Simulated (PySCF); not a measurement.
NMR shielding calculation, with input and output: C5H7ClO2

The run: NMR shielding calculation of C5H7ClO2, SMILES CC(=O)[C@H](C=O)CCl. Method and program: GIAO mPW1PW91/pcSseg-1 NMR shielding, non-relativistic, gas phase (PySCF 2.14.0).

The geometry comes from this level: GFN2-xTB. Figures and captions count atoms from 1; the log counts them from 0 in places.

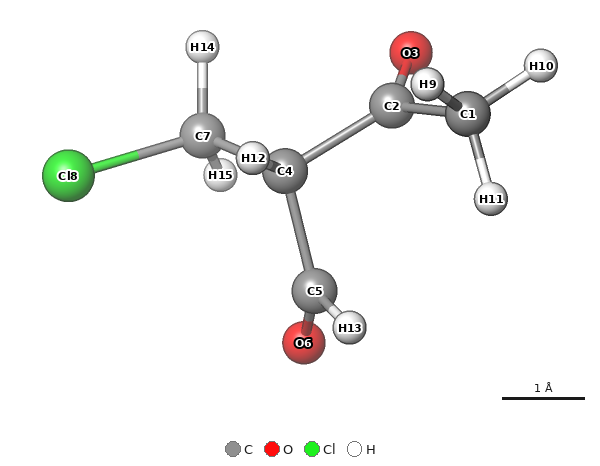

*The structure (ball-and-stick view, seen at a tilt; atoms are numbered from 1 in the order of the input).*

### Input
```
{"job": {"xc": "mPW1PW91", "basis": "pcSseg-1", "kind": "nmr", "pop": false}, "charge": 0, "multiplicity": 1}
C      1.778205    -1.090238     0.229253
C      0.845035    -0.234886    -0.578177
O      0.970853    -0.029608    -1.752418
C     -0.314695     0.381104     0.226271
C     -1.287146    -0.743262     0.530319
O     -2.287497    -0.965847    -0.081159
C     -0.987156     1.489497    -0.575194
Cl    -1.919398     2.543747     0.515779
H      2.225929    -0.505136     1.029624
H      2.562458    -1.482974    -0.412864
H      1.232173    -1.916739     0.679789
H      0.083009     0.765362     1.168940
H     -0.973581    -1.377168     1.381543
H     -0.250059     2.109351    -1.084081
H     -1.682543     1.064788    -1.299536
```

The first line tells a small driver script what to run in PySCF; the rest is the geometry in Å.

Launch command:
```bash
OMP_NUM_THREADS=1 python <driver script> task.json out
```

### What the program printed
```
coarse grid: 13568 points
cycle   1  E = -804.9474950343  dE =  1.235e+00  |g| = 1.096e+00  |ddm| = 3.485e+00
cycle   2  E = -804.0035616656  dE =  9.439e-01  |g| = 2.464e+00  |ddm| = 3.375e+00
cycle   3  E = -805.1814561598  dE = -1.178e+00  |g| = 1.579e-01  |ddm| = 2.651e+00
cycle   4  E = -805.1862099401  dE = -4.754e-03  |g| = 7.985e-02  |ddm| = 1.962e-01
cycle   5  E = -805.1876200542  dE = -1.410e-03  |g| = 1.396e-02  |ddm| = 6.657e-02
cycle   6  E = -805.1876587141  dE = -3.866e-05  |g| = 5.025e-03  |ddm| = 1.265e-02
cycle   7  E = -805.1876636626  dE = -4.949e-06  |g| = 1.761e-03  |ddm| = 5.694e-03
final grid: 127808 points
cycle   8  E = -805.2569144157  dE = -2.713e-05  |g| = 1.087e-02  |ddm| = 2.564e-02
cycle   9  E = -805.2568469737  dE =  6.744e-05  |g| = 2.173e-02  |ddm| = 2.292e-02
cycle  10  E = -805.2569366689  dE = -8.970e-05  |g| = 1.870e-03  |ddm| = 1.631e-02
cycle  11  E = -805.2569373837  dE = -7.148e-07  |g| = 3.417e-04  |ddm| = 1.707e-03
cycle  12  E = -805.2569374074  dE = -2.376e-08  |g| = 1.151e-04  |ddm| = 4.415e-04
cycle  13  E = -805.2569374102  dE = -2.710e-09  |g| = 4.239e-05  |ddm| = 1.338e-04
cycle  14  E = -805.2569374105  dE = -3.199e-10  |g| = 1.733e-05  |ddm| = 4.386e-05
```

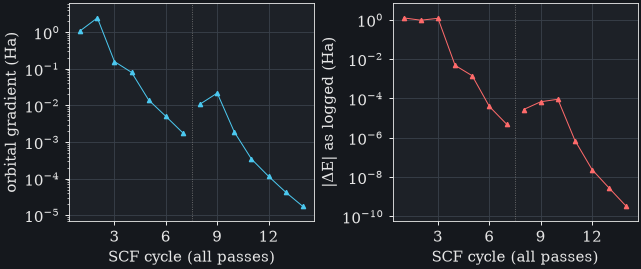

*Convergence of the self-consistent field: orbital gradient and size of the energy change against the SCF cycle. The dotted line marks the change from a coarse to the final integration grid.*

The first 7 cycles use a coarse grid, the final grid takes over at cycle 8, and the field converges after 14 cycles in all.

```
converged SCF energy = -805.2569374105

GIAO shielding tensors (ppm)
atom      isotropic    diamagn.    paramagn.     s11        s22        s33       span
  0 C      151.014     252.279    -101.265    129.580    133.455    190.009     60.429
  1 C      -15.277     249.699    -264.975   -105.063    -35.999     95.233    200.296
  2 O     -329.870     400.306    -730.176   -898.896   -419.510    328.796   1227.692
  3 C      107.105     257.078    -149.973     76.649     96.797    147.870     71.222
  4 C       -9.572     249.362    -258.934   -100.785    -21.715     93.786    194.571
  5 O     -361.857     398.094    -759.952  -1005.669   -457.573    377.670   1383.339
  6 C      142.626     244.383    -101.758    114.398    133.586    179.893     65.495
  7 Cl     869.589    1145.781    -276.192    689.795    831.623   1087.349    397.553
  8 H       29.217      29.891      -0.674     26.282     28.990     32.378      6.096
  9 H       29.455      28.488       0.967     26.014     27.429     34.923      8.909
 10 H       29.403      30.175      -0.772     26.647     29.153     32.410      5.764
 11 H       27.779      33.425      -5.646     23.759     26.676     32.901      9.142
 12 H       21.576      29.334      -7.758     19.627     21.173     23.927      4.300
 13 H       28.159      29.533      -1.373     22.179     27.761     34.538     12.359
 14 H       27.133      29.603      -2.470     22.869     25.762     32.768      9.899
```

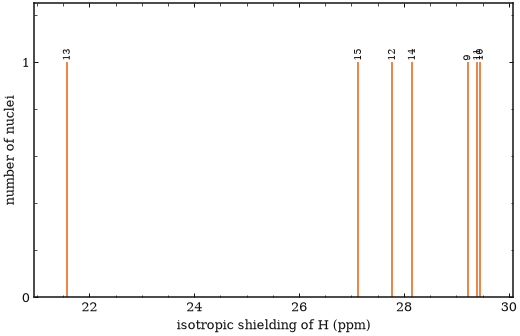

*Isotropic shieldings of the hydrogen nuclei in this fixed geometry, labelled by atom number; shielding grows to the right, so chemical shift grows to the left.*

The least shielded is H13 (21.6 ppm), the most shielded H10 (29.5 ppm).

### Results in brief

| quantity | value |
| --- | --- |
| outcome | converged |
| total energy | −805.256937 hartree |
| HOMO | −7.94 eV |
| LUMO | −1.73 eV |
| dipole moment | 4.25 D |
| isotropic shielding, C | −15.3 to 151.0 ppm |
| isotropic shielding, O | −361.9 to −329.9 ppm |
| isotropic shielding, Cl | 869.6 ppm |
| isotropic shielding, H | 21.6 to 29.5 ppm |
| hardware | 1 CPU thread, shared host |
| wall time | 22 s |
| peak memory | 0.9 GiB |

Hardware used: one thread of Arm Neoverse V2. The machine was shared with other jobs.
